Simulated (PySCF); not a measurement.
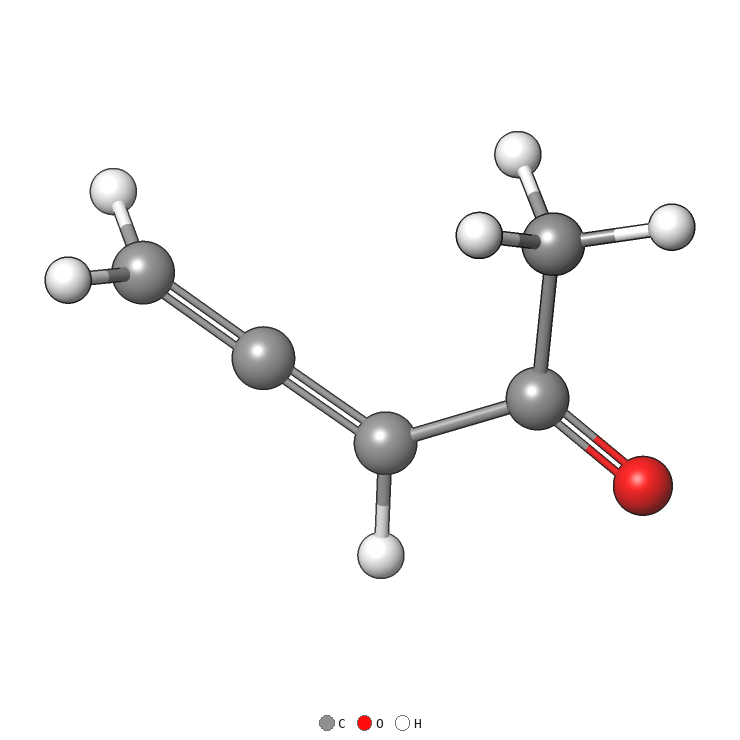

A ball-and-stick model of a molecule. Double and triple bonds are drawn as two and three sticks.

The geometry was computed by an optimisation with PBE0-D3(BJ)/def2-SVP. No frequency run is at hand to confirm it as a minimum.

What does the picture show?

Formula C₅H₆O. As SMILES it reads `C=C=CC(C)=O`. It has no ring. Among its groups: ketone. Coordination: 3 C trigonal planar; 1 C linear; 1 C tetrahedral.

The parts below concern this one geometry. Atoms keep their numbers from picture to picture.

Geometry

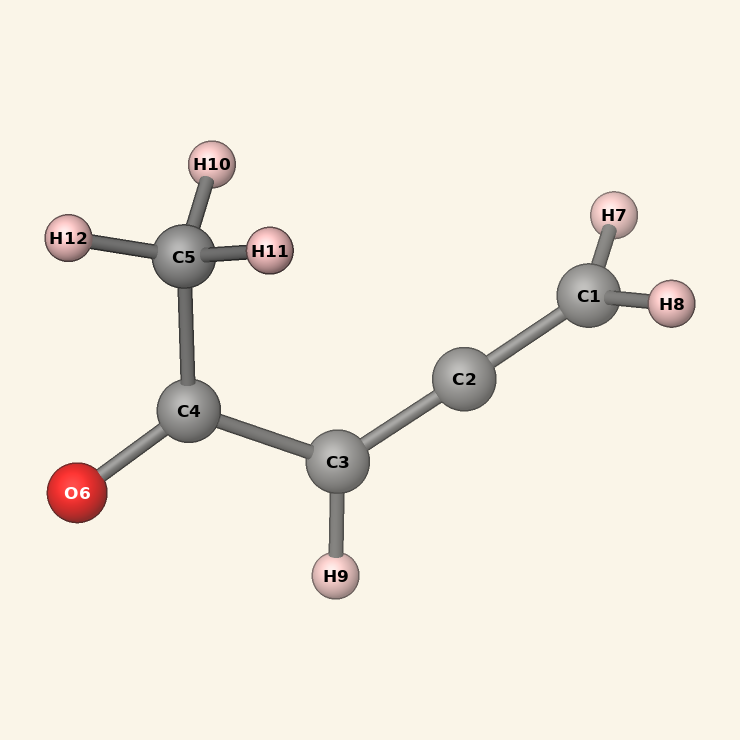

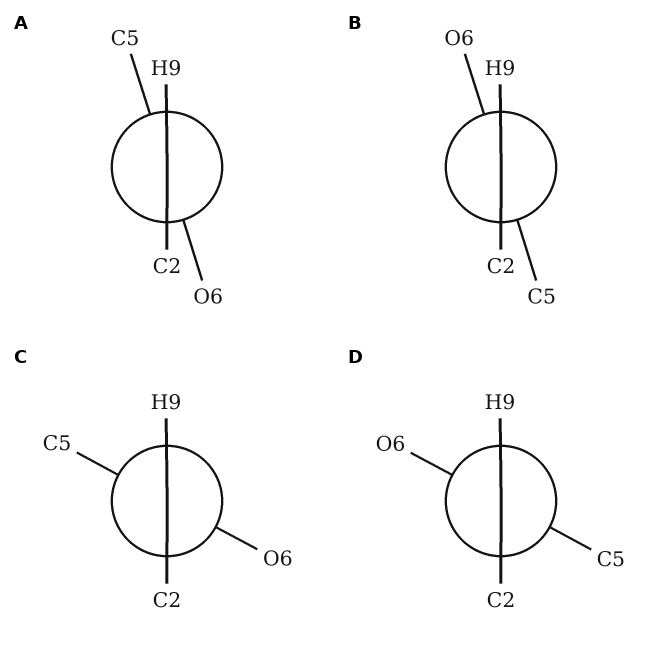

Atoms fade into the background with distance from the viewer. Bonds that would overlap in a projection are set slightly apart. No frequency run is at hand to confirm it as a minimum.

> Which Newman projection shows the view along C3–C4, with C3 in front?

B. The torsion angle C2–C3–C4–O6 is 178°, antiperiplanar (anti).

Polarisability

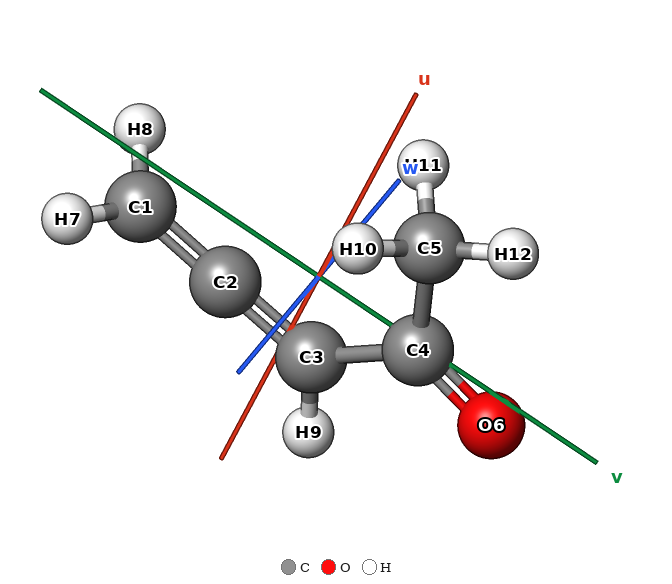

The lines u, v and w are the principal axes of the static dipole polarisability. No frequency run is at hand to confirm it as a minimum. Method: B3LYP/def2-SVPD (PySCF 2.14.0).

> Along which axis is the molecule most polarisable, and along which least?

Most along v (close to the long direction C1···O6), least along w.

> Give the three principal values.

u 57.5, v 103.7, w 44.8 bohr³; mean 68.7, anisotropy 53.7 bohr³.

Bond orders

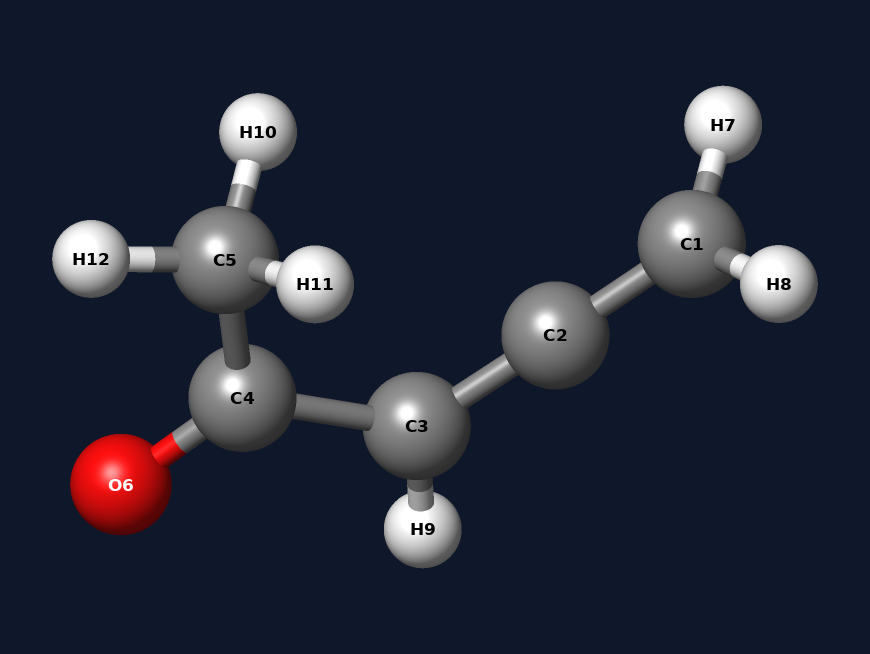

Every bond is drawn as one stick. No frequency run is at hand to confirm it as a minimum. Level of theory: PBE0/pcSseg-1 in acetonitrile (IEF-PCM) (PySCF 2.14.0).

> Which bond has the highest Mayer bond order?

C1–C2, 2.08, at a length of 1.305 Å.

List the Mayer bond orders of C1–C2, C1–H7, C1–H8, C2–C3, C3–C4, C3–H9, C4–C5, C4–O6, C5–H10, C5–H11, C5–H12. Atoms whose distances differ by more than 0.02 Å in this geometry are listed apart.

```
  bond  Mayer order  length (Å)
 C1–C2         2.08       1.305
 C1–H7         0.90       1.095
 C1–H8         0.90       1.095
 C2–C3         1.70       1.315
 C3–C4         1.06       1.491
 C3–H9         0.93       1.096
 C4–C5         1.04       1.507
 C4–O6         1.91       1.210
C5–H10         0.93       1.101
C5–H11         0.94       1.100
C5–H12         0.95       1.096
```

Charges

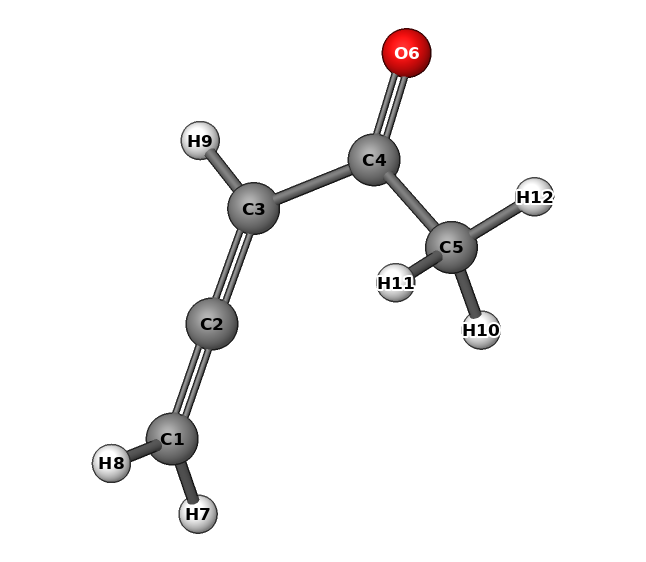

The questions are on Hirshfeld charges. No frequency run is at hand to confirm it as a minimum. Method: PBE0/pcSseg-1 in acetonitrile (IEF-PCM) (PySCF 2.14.0).

List the Hirshfeld charges.

```
atom  value (e)
  C1      −0.09
  C2       0.03
  C3      −0.08
  C4       0.16
  C5      −0.12
  O6      −0.29
  H7       0.08
  H8       0.08
  H9       0.06
 H10       0.06
 H11       0.06
 H12       0.05
```

NMR shielding

The questions are on isotropic NMR shieldings of the H atoms. No frequency run is at hand to confirm it as a minimum. Properties computed with GIAO PBE0/pcSseg-1 NMR shielding, non-relativistic, IEF-PCM methanol (PySCF 2.14.0).

> Which H atom is the most shielded (lowest chemical shift)?

H12 (29.40 ppm).

> Which H atom is the least shielded (highest chemical shift)?

H9 (25.43 ppm).

> How wide is the range of H shifts?

3.97 ppm.

Give the isotropic NMR shieldings of the H atoms atom by atom.

```csv
atom,σ (ppm)
H7,25.46
H8,25.46
H9,25.43
H10,28.58
H11,28.55
H12,29.40
```

Wall-clock times with 12 atoms in the input: PBE0/pcSseg-1 NMR shielding (2 runs), 14 to 16 s each; TDDFT B3LYP/def2-SVPD, 29 s; PBE0-D3(BJ)/def2-SVP geometry optimisation, 31 s. They ran on one thread (processor not recorded). The times give a sense of scale, and aren't a controlled comparison.
